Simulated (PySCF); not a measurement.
CH₄S: single-point calculation

- system: CH₄S
- method: wB97X-V/STO-3G, RKS (PySCF 2.14.0)

A bond length was changed on purpose from its optimised value.

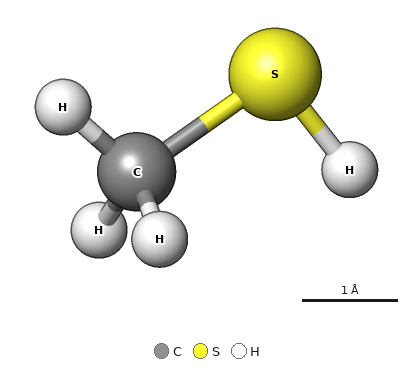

The input geometry (ball-and-stick view, seen at a tilt).

**Input file (calc.py)**
```python
from pyscf import gto, dft

mol = gto.M(
    atom='''
C      0.110373    -0.681885    -0.713908
S      1.459581    -0.043819     2.386490
H     -2.225512     0.095941    -0.780306
H      0.178347    -2.716100    -0.967302
H      1.232871     0.242021    -2.162005
H      1.190805     2.455703     2.292344
''',
    spin=0,
    basis='sto-3g',
    max_memory=1860,
    verbose=3,
    unit='bohr',
    charge=0,
)

mf = dft.RKS(mol)
mf.xc = 'wb97x-v'
mf.conv_tol = 1e-10
mf.nlcgrids.level = 1
mf.grids.level = 5
mf.kernel()
if not mf.converged:
    mf = mf.newton().run(mf.mo_coeff, mf.mo_occ)

etot = mf.e_tot
print('E = %.10f Eh' % etot)
```

Hardware: 1 thread of Arm Neoverse V1, 24 GiB of memory available, shared host.

Command:
```bash
OMP_NUM_THREADS=1 python calc.py
```

**What the program printed**
```
converged SCF energy = -433.725810644817
E = -433.7258106448 Eh
```

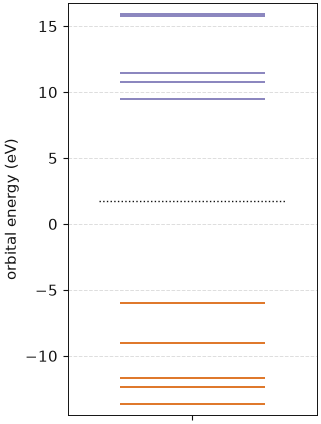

Orbital energies near the frontier; the dotted line parts filled from empty levels, and levels within 0.02 eV of each other stand side by side. Highest filled −5.97 eV, lowest empty 9.45 eV, 15.42 eV apart.

**Summary**

| quantity | value |
| --- | --- |
| outcome | converged |
| total energy | −433.725811 hartree |
| basis functions | 18 |
| HOMO | −5.97 eV |
| LUMO | 9.45 eV |
| dipole moment | 0.97 D |
| wall time | 18 s |
| peak memory | 0.19 GiB |
